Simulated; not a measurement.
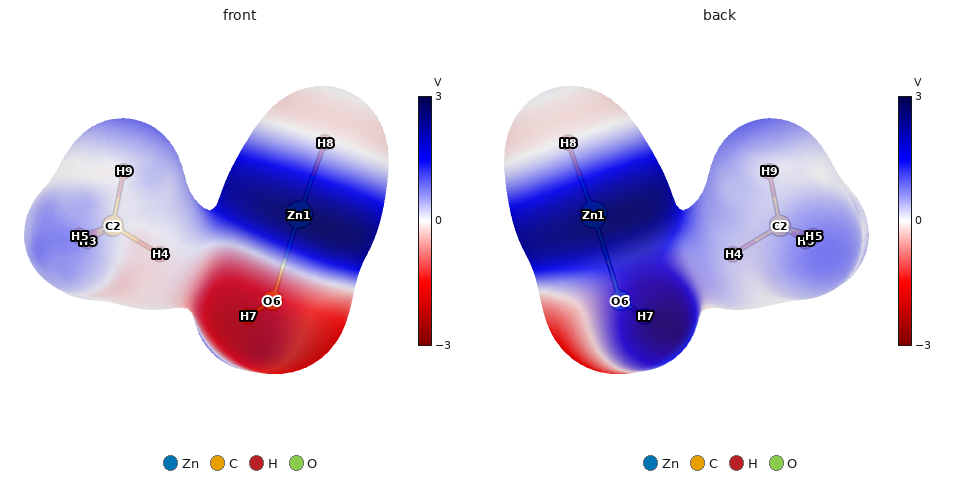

Figure. H₂OZn···CH₄. The molecular electrostatic potential painted on the density surface at 0.004 e/bohr³, seen from the front and from behind; red is negative and blue positive.

All numbers below come from RKS revPBE-D4/def2-SVP.

Input file:

```
crystal:
  periodic: [false, false, false]
  atoms:
    - { symbol: Zn, position_ang: [-0.649019, 0.59536, -0.628437] }
    - { symbol: C, position_ang: [-0.161458, 0.137182, 2.479624] }
    - { symbol: H, position_ang: [-0.744932, -0.575156, 3.093862] }
    - { symbol: H, position_ang: [0.542694, -0.427698, 1.83467] }
    - { symbol: H, position_ang: [0.415785, 0.814627, 3.13768] }
    - { symbol: O, position_ang: [0.602757, -0.336245, -1.516386] }
    - { symbol: H, position_ang: [0.290776, -1.207014, -1.828063] }
    - { symbol: H, position_ang: [-1.587756, 1.455895, 0.268459] }
    - { symbol: H, position_ang: [-0.849148, 0.730049, 1.83599] }
basis:
  gaussian: { orbitals: def2-SVP }
hamiltonian:
  xc: revpbe
  dispersion: d4
relax:
  f_tol: 0.03
  max_steps: 50
output:
  orbitals: {}
```

Run with:

```sh
dft run input.yaml --threads 2 --pin off --max-ram 3072MiB --backend cpu --events-out ev --progress --plain --runs-dir out
```

The fields are those of the run's last geometry, not of the input's.

Question: Which sites attract a positive test charge, and which a negative one?

Answer: A positive charge is drawn to the negative regions and a negative charge to the positive ones. The most negative region (about −2.2 V, or −51 kcal/mol for a unit charge) lies over O6, the most positive (about +2.8 V, or +65 kcal/mol for a unit charge) over Zn1. O6 is a likely acceptor of a hydrogen bond.

Cost: the revPBE-D4/def2-SVP relaxation behind this (9 atoms in its input) took 30 s on 2 threads of Arm Neoverse V1, with a peak memory of 0.13 GiB. The host was shared with other jobs. The program was a development build.
